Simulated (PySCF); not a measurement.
## Run report: Fe²⁺, atomic calculation

- system: Fe²⁺, configuration 1s2 2s2 2p6 3s2 3p6 3d5 4s1, multiplicity 7.
- method: unrestricted LDA, def2-QZVPPD, non-relativistic, point nucleus (PySCF)

### Log (extracts)
```
damping factor = 0
level_shift factor = 0
DIIS = <class 'pyscf.scf.diis.CDIIS'>
diis_start_cycle = 1
diis_space = 10
diis_damp = 0
SCF conv_tol = 1e-09
SCF conv_tol_grad = None
number electrons alpha = 15  beta = 9
XC functionals = LDA,VWN
    P. A. M. Dirac.,  Math. Proc. Cambridge Philos. Soc. 26, 376 (1930)
    F. Bloch.,  Z. Phys. 57, 545 (1929)
    S. H. Vosko, L. Wilk, and M. Nusair.,  Can. J. Phys. 58, 1200 (1980)
cycle= 1 E= -1260.13557488079  delta_E= -0.0184  |g|= 0.0935  |ddm|= 0.368
cycle= 2 E= -1260.13542240076  delta_E= 0.000152  |g|= 0.0881  |ddm|= 0.131
cycle= 3 E= -1260.13683621823  delta_E= -0.00141  |g|= 0.00572  |ddm|= 0.0549
cycle= 4 E= -1260.13684214375  delta_E= -5.93e-06  |g|= 4.18e-05  |ddm|= 0.00358
cycle= 5 E= -1260.1368421441  delta_E= -3.46e-10  |g|= 5.25e-07  |ddm|= 0.000103
converged SCF energy = -1260.1368421441  <S^2> = 12.000299  2S+1 = 7.0000856
```

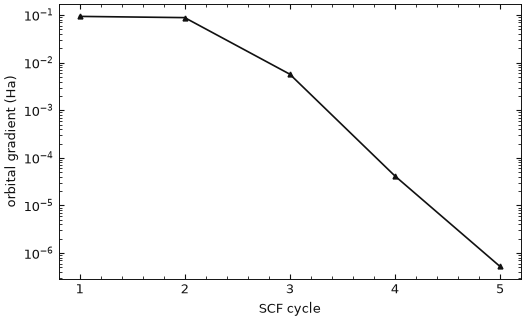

**Figure 1.** Convergence: orbital gradient against the SCF cycle. The residual falls almost steadily, with no more than small rises or pauses. It goes from 0.093 to 5.2×10⁻⁷ in 5 steps.

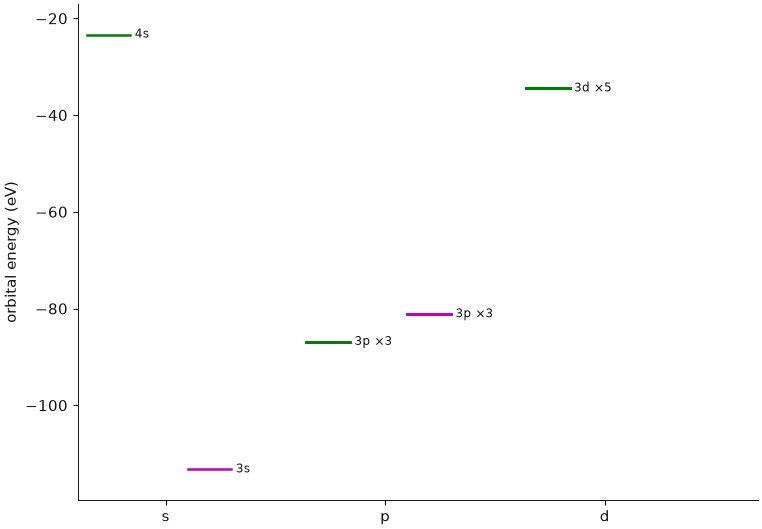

**Figure 2.** Orbital energies of the mean field, from the top down to −113.3 eV, by angular momentum, α spin at the left of each column and β at the right; ×n counts the orbitals under one label. Empty levels that the record names by l alone aren't drawn. The highest filled orbital is 4s α at −23.4 eV, the lowest empty one d β at −28.9 eV.

### The input
```python
from pyscf import gto, scf, dft, mp, cc
import basis_set_exchange as bse
mol = gto.M(atom="Fe 0 0 0", charge=2, spin=6, symmetry="D2h",
            basis=gto.basis.parse(bse.get_basis("def2-QZVPPD", elements=["Fe"], fmt="nwchem")))
mf = dft.UKS(mol, xc="LDA,VWN")
mf.irrep_nelec = {'Ag': (6, 3), 'B1g': (1, 0), 'B2g': (1, 0), 'B3g': (1, 0), 'B1u': (2, 2), 'B2u': (2, 2), 'B3u': (2, 2)}
mf.kernel()
```

The script is an equivalent of what the driver set up; the driver started from orbitals of its own, so the log can be shorter than this script's would be, and it computed the properties (radii, ⟨L²⟩, response) afterwards. It held the occupations shell by shell, which the script's counts by irreducible representation don't always enforce.

### Key numbers

- outcome: converged
- total energy: −1260.1368 hartree
- kinetic energy: 1257.2524 hartree
- ⟨S²⟩: 12.000
- SCF iterations: 5
- hardware: 1 CPU thread, shared host
- CPU time: 0.97 s (integrals apart)

### Remarks

This is not the ground configuration of the species.
